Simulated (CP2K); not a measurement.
# C2H2S (ethynethiol): levels of theory compared

Wanted: a comparison of 3 runs (BLYP-D3(BJ)/DZVP-MOLOPT-SR-GTH, PBE/DZVP-MOLOPT-SR-GTH, wB97X/def2-SVPD) of C2H2S (ethynethiol). 

Program for the calculation: CP2K 2026.2.

## 1. The structure to begin with

The species is C2H2S (5 atoms), meant as a singlet with charge 0. As SMILES, `C#CS`. Geometry: relaxed at PBE0-D4/def2-TZVP.

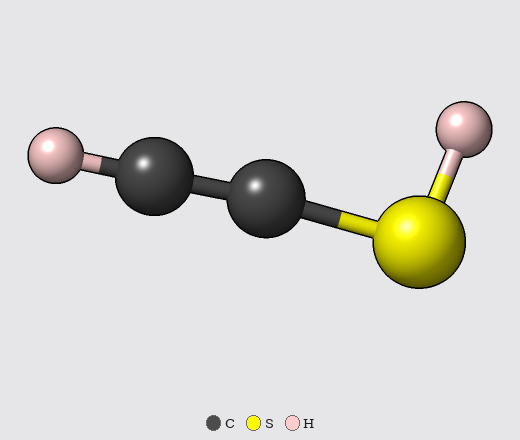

Viewed from a chosen angle; carbon dark grey, sulfur yellow, hydrogen pink.

## 2. The energy at BLYP-D3(BJ)/DZVP-MOLOPT-SR-GTH (core potential) (run 1)

Contents of calc.inp:

```
&FORCE_EVAL
  METHOD Quickstep
  &DFT
    BASIS_SET_FILE_NAME BASIS_MOLOPT
    POTENTIAL_FILE_NAME GTH_POTENTIALS
    CHARGE 0
    MULTIPLICITY 1
    &QS
      METHOD GPW
      EPS_DEFAULT 1.0E-10
    &END QS
    &MGRID
      CUTOFF 400
      REL_CUTOFF 50
      NGRIDS 4
    &END MGRID
    &POISSON
      PERIODIC NONE
      POISSON_SOLVER WAVELET
    &END POISSON
    &SCF
      SCF_GUESS ATOMIC
      EPS_SCF 1.0E-06
      MAX_SCF 50
      &OT ON
        MINIMIZER DIIS
        PRECONDITIONER FULL_ALL
      &END OT
      &OUTER_SCF
        EPS_SCF 1.0E-06
        MAX_SCF 5
      &END OUTER_SCF
    &END SCF
    &XC
      &XC_FUNCTIONAL BLYP
      &END XC_FUNCTIONAL
      &VDW_POTENTIAL
        POTENTIAL_TYPE PAIR_POTENTIAL
        &PAIR_POTENTIAL
          TYPE DFTD3(BJ)
          PARAMETER_FILE_NAME dftd3.dat
          REFERENCE_FUNCTIONAL BLYP
          R_CUTOFF 15
        &END PAIR_POTENTIAL
      &END VDW_POTENTIAL
    &END XC
    &PRINT
      &MOMENTS
        PERIODIC F
        REFERENCE COM
        MAX_MOMENT 1
      &END MOMENTS
      &MO_CUBES
        NLUMO 1
        NHOMO -1
        WRITE_CUBE F
      &END MO_CUBES
      &HIRSHFELD OFF
      &END HIRSHFELD
    &END PRINT
  &END DFT
  &SUBSYS
    &CELL
      ABC [angstrom] 14.1 14.1 14.1
      PERIODIC NONE
    &END CELL
    &COORD
      UNIT bohr
      C     -2.2616242    -0.6462863     0.0035905
      C      0.0013228    -0.4227317     0.0493219
      S      3.1726612    -0.3734099     0.1576032
      H     -4.2647339    -0.8190073    -0.0411960
      H      3.4466715     2.1223514    -0.2475541
    &END COORD
    &TOPOLOGY
      &CENTER_COORDINATES
      &END CENTER_COORDINATES
    &END TOPOLOGY
    &KIND C
      BASIS_SET DZVP-MOLOPT-SR-GTH-q4
      POTENTIAL GTH-BLYP-q4
    &END KIND
    &KIND S
      BASIS_SET DZVP-MOLOPT-SR-GTH-q6
      POTENTIAL GTH-BLYP-q6
    &END KIND
    &KIND H
      BASIS_SET DZVP-MOLOPT-SR-GTH-q1
      POTENTIAL GTH-BLYP-q1
    &END KIND
  &END SUBSYS
&END FORCE_EVAL

&GLOBAL
  PROJECT_NAME calc
  RUN_TYPE ENERGY
  PRINT_LEVEL MEDIUM
&END GLOBAL
```

Launch:

```bash
$ OMP_NUM_THREADS=1 cp2k.psmp -i calc.inp -o calc.out
```

Standard output:

```text
CP2K| version string:                                       CP2K version 2026.2
[...]
 GLOBAL| Method name                                                        CP2K
[...]
 GLOBAL| Run type                                                         ENERGY
[...]
 DFT| Spin restricted Kohn-Sham (RKS) calculation                            RKS
 DFT| Multiplicity                                                             1
[...]
 DFT| Charge                                                                   0
[...]
 FUNCTIONAL| BECKE88:
 FUNCTIONAL| LYP:
[...]
 QS| Method:                                                                 GPW
[...]
 QS| Density cutoff [a.u.]:                                                200.0
[...]
 QS| Relative density cutoff [a.u.]:                                        25.0
[...]
                             - Atoms:                                          5
[...]
                             - Spherical basis functions:                     49
[...]
 Number of electrons:                                                         16
[...]
     1 OT DIIS     0.15E+00    5.7     0.17148626       -21.2369961464 -2.12E+01
[...]
  *** SCF run converged in    31 steps ***
[...]
  Overlap energy of the core charge distribution:               0.00001455278956
  Self energy of the core charge distribution:                -53.70247961383161
  Core Hamiltonian energy:                                     14.75105752028169
  Hartree energy:                                              22.65228682322568
  Exchange-correlation energy:                                 -6.28768988794557
  Dispersion energy:                                           -0.00681957378826
  Total energy:                                               -22.59363017926851
[...]
 ENERGY| Total FORCE_EVAL ( QS ) energy [hartree]            -22.593630179268512
[...]
```

Wall time 2.7 min (1 thread of Arm Neoverse V1, shared host); peak memory 1.9 GiB.

## 3. A single-point energy at PBE/DZVP-MOLOPT-SR-GTH (core potential) (run 2)

Contents of molecule.xyz:

```xyz
5

C     -1.196800    -0.342000     0.001900
C      0.000700    -0.223700     0.026100
S      1.678900    -0.197600     0.083400
H     -2.256800    -0.433400    -0.021800
H      1.823900     1.123100    -0.131000
```

Contents of calc.inp:

```
&GLOBAL
    PROJECT_NAME calc
    RUN_TYPE ENERGY
    PRINT_LEVEL MEDIUM
&END GLOBAL

&FORCE_EVAL
    METHOD Quickstep
    &DFT
        BASIS_SET_FILE_NAME BASIS_MOLOPT
        POTENTIAL_FILE_NAME GTH_POTENTIALS
        CHARGE 0
        MULTIPLICITY 1
        # Quickstep
        &QS
            METHOD GPW
            EPS_DEFAULT 1.0E-10
        &END QS
        &MGRID
            CUTOFF 400
            REL_CUTOFF 50
            NGRIDS 4
        &END MGRID
        &POISSON
            PERIODIC NONE
            POISSON_SOLVER WAVELET
        &END POISSON
        &SCF
            SCF_GUESS ATOMIC
            EPS_SCF 1.0E-06
            MAX_SCF 150
            ADDED_MOS 10
            &DIAGONALIZATION
                ALGORITHM STANDARD
            &END DIAGONALIZATION
            &MIXING
                METHOD PULAY_MIXING
                ALPHA 0.3
                NBUFFER 4
            &END MIXING
        &END SCF
        # functional
        &XC
            &XC_FUNCTIONAL PBE
            &END XC_FUNCTIONAL
        &END XC
        # extra output
        &PRINT
            &MOMENTS
                PERIODIC F
                REFERENCE COM
                MAX_MOMENT 1
            &END MOMENTS
            &MO ON
                ENERGIES T
                OCCUPATION_NUMBERS T
                NDIGITS 6
                &EACH
                    QS_SCF 0
                &END EACH
                ADD_LAST NUMERIC
            &END MO
            &HIRSHFELD OFF
            &END HIRSHFELD
        &END PRINT
    &END DFT
    # structure
    &SUBSYS
        # box in angstrom
        &CELL
            ABC [angstrom] 14.1 14.1 14.1
            PERIODIC NONE
        &END CELL
        &TOPOLOGY
            COORD_FILE_NAME molecule.xyz
            COORD_FILE_FORMAT XYZ
            &CENTER_COORDINATES
            &END CENTER_COORDINATES
        &END TOPOLOGY
        &KIND C
            BASIS_SET DZVP-MOLOPT-SR-GTH-q4
            POTENTIAL GTH-PBE-q4
        &END KIND
        &KIND S
            BASIS_SET DZVP-MOLOPT-SR-GTH-q6
            POTENTIAL GTH-PBE-q6
        &END KIND
        &KIND H
            BASIS_SET DZVP-MOLOPT-SR-GTH-q1
            POTENTIAL GTH-PBE-q1
        &END KIND
    &END SUBSYS
&END FORCE_EVAL
```

Launch:

```bash
$ OMP_NUM_THREADS=1 cp2k.psmp -i calc.inp > calc.out 2>&1
```

Standard output:

```text
CP2K| version string:                                       CP2K version 2026.2
[...]
 GLOBAL| Method name                                                        CP2K
[...]
 GLOBAL| Run type                                                         ENERGY
[...]
 DFT| Spin restricted Kohn-Sham (RKS) calculation                            RKS
 DFT| Multiplicity                                                             1
[...]
 DFT| Charge                                                                   0
[...]
 FUNCTIONAL| PBE:
 QS| Method:                                                                 GPW
[...]
 QS| Density cutoff [a.u.]:                                                200.0
[...]
 QS| Relative density cutoff [a.u.]:                                        25.0
[...]
                             - Atoms:                                          5
[...]
                             - Spherical basis functions:                     49
[...]
 Number of electrons:                                                         16
[...]
     1 NoMix/Diag. 0.30E+00    6.0     0.87329432       -22.1964531935 -2.22E+01
[...]
    24 Pulay/Diag. 0.30E+00    5.7     0.00000056       -22.6691198657  1.59E-06
  *** SCF run converged in    24 steps ***
[...]
  Overlap energy of the core charge distribution:               0.00001496275958
  Self energy of the core charge distribution:                -53.67051735188733
  Core Hamiltonian energy:                                     14.69291085885558
  Hartree energy:                                              22.67134217409338
  Exchange-correlation energy:                                 -6.36287050955594
  Total energy:                                               -22.66911986573473
[...]
 ENERGY| Total FORCE_EVAL ( QS ) energy [hartree]            -22.669119865734732
[...]
```

It took 2.4 min on 1 thread of Arm Neoverse V1, shared host; peak memory 2.8 GiB.

## 4. A single-point energy at wB97X/def2-SVPD (run 3)

molecule.xyz is that of step 3.

Contents of job.inp:

```
&GLOBAL
    PROJECT job
    RUN_TYPE ENERGY
    PRINT_LEVEL MEDIUM
&END

&FORCE_EVAL
    METHOD QUICKSTEP
    &DFT
        BASIS_SET_FILE_NAME ./def2_svpd.basis
        POTENTIAL_FILE_NAME POTENTIAL
        CHARGE 0
        MULTIPLICITY 1
        &QS
            METHOD GAPW
            EPS_DEFAULT 1.0E-10
        &END
        &MGRID
            CUTOFF 280
            REL_CUTOFF 50
            NGRIDS 4
        &END
        &POISSON
            PERIODIC NONE
            POISSON_SOLVER WAVELET
        &END
        &SCF
            SCF_GUESS ATOMIC
            EPS_SCF 1.0E-07
            MAX_SCF 150
            ADDED_MOS 5
            &DIAGONALIZATION
                ALGORITHM STANDARD
            &END
            &MIXING
                METHOD DIRECT_P_MIXING
                ALPHA 0.4
            &END
        &END
        &XC
            &XC_FUNCTIONAL
                &HYB_GGA_XC_WB97X
                &END
            &END
            &HF
                FRACTION 1.0
                &SCREENING
                    EPS_SCHWARZ 1.0E-10
                    SCREEN_ON_INITIAL_P F
                &END
                &INTERACTION_POTENTIAL
                    POTENTIAL_TYPE MIX_CL
                    SCALE_COULOMB 0.157706
                    SCALE_LONGRANGE 0.842294
                    OMEGA 0.3
                &END
                &MEMORY
                    MAX_MEMORY 1050
                &END
            &END
        &END
        &PRINT
            &MOMENTS
                PERIODIC F
                REFERENCE COM
                MAX_MOMENT 1
            &END
            &MO ON
                ENERGIES T
                OCCUPATION_NUMBERS T
                NDIGITS 6
                &EACH
                    QS_SCF 0
                &END
                ADD_LAST NUMERIC
            &END
            &LOWDIN ON
            &END
            &HIRSHFELD OFF
            &END
        &END
    &END
    &SUBSYS
        &CELL
            ABC [angstrom] 15.7 15.7 15.7
            PERIODIC NONE
        &END
        &TOPOLOGY
            COORD_FILE_NAME molecule.xyz
            COORD_FILE_FORMAT XYZ
            &CENTER_COORDINATES
            &END
        &END
        &KIND C
            BASIS_SET def2-SVPD
            POTENTIAL ALL
            LEBEDEV_GRID 194
            RADIAL_GRID 100
        &END
        &KIND S
            BASIS_SET def2-SVPD
            POTENTIAL ALL
            LEBEDEV_GRID 194
            RADIAL_GRID 100
        &END
        &KIND H
            BASIS_SET def2-SVPD
            POTENTIAL ALL
            LEBEDEV_GRID 194
            RADIAL_GRID 100
        &END
    &END
&END
```

Launch:

```bash
$ OMP_NUM_THREADS=1 cp2k.psmp -i job.inp -o job.out
```

Standard output:

```text
CP2K| version string:                                       CP2K version 2026.2
[...]
 GLOBAL| Method name                                                        CP2K
[...]
 GLOBAL| Run type                                                         ENERGY
[...]
 DFT| Spin restricted Kohn-Sham (RKS) calculation                            RKS
 DFT| Multiplicity                                                             1
[...]
 DFT| Charge                                                                   0
[...]
 FUNCTIONAL| HYB_GGA_XC_WB97X:
[...]
 QS| Method:                                                                GAPW
[...]
 QS| Density cutoff [a.u.]:                                                140.0
[...]
 QS| Relative density cutoff [a.u.]:                                        25.0
[...]
                             - Atoms:                                          5
[...]
                             - Spherical basis functions:                     83
[...]
 Number of electrons:                                                         30
[...]
     1 P_Mix/Diag. 0.40E+00    7.2     1.45887111      -475.9375217447 -4.76E+02
[...]
    20 DIIS/Diag.  0.92E-07    3.9     0.00000004      -475.3194435964  2.27E-13
  *** SCF run converged in    20 steps ***
[...]
  Overlap energy of the core charge distribution:               0.00006577455477
  Self energy of the core charge distribution:               -232.98993328468120
  Core Hamiltonian energy:                                   -241.96475056303515
  Hartree energy:                                              64.86853816160000
  Exchange-correlation energy:                                 -4.51494610827363
  Hartree-Fock Exchange energy:                                -9.66051212490599
[...]
 ENERGY| Total FORCE_EVAL ( QS ) energy [hartree]           -475.319443596413862
[...]
```

It took 83 s on 1 thread of Arm Neoverse V1, shared host; peak memory 1.5 GiB.

## 5. Overview of the runs

```tsv
run	level	core potential	iteration cap	energy (Eh)	dipole moment (D)	HOMO energy (eV)	LUMO energy (eV)	wall time
1	BLYP-D3(BJ)/DZVP-MOLOPT-SR-GTH (core potential)	GTH-BLYP	50	-22.593630	0.76	-5.34	-0.45	2.7 min
2	PBE/DZVP-MOLOPT-SR-GTH (core potential)	GTH-PBE	150	-22.669120	0.81	-5.56	-0.69	2.4 min
3	wB97X/def2-SVPD	none	150	-475.319444	0.90	-9.31	1.77	83 s
```

## 6. Results

```
            quantity          value
 run 3: total energy  -475.31944 Eh
run 3: dipole moment         0.90 D
  run 3: HOMO energy       -9.31 eV
  run 3: LUMO energy        1.77 eV
run 3: HOMO–LUMO gap       11.08 eV
```

The dipole moment (its size) runs from 0.76 D (BLYP-D3(BJ)/DZVP-MOLOPT-SR-GTH) to 0.90 D (wB97X/def2-SVPD). The two ends differ in method and basis and core potential. The HOMO–LUMO gap runs from 4.87 eV (PBE/DZVP-MOLOPT-SR-GTH) to 11.08 eV (wB97X/def2-SVPD). Totals of different functionals can't be ranked against each other. Some runs of one species differ in core potentials or relativity; totals across that change don't compare. All runs together took 6.4 min, the longest 2.7 min.
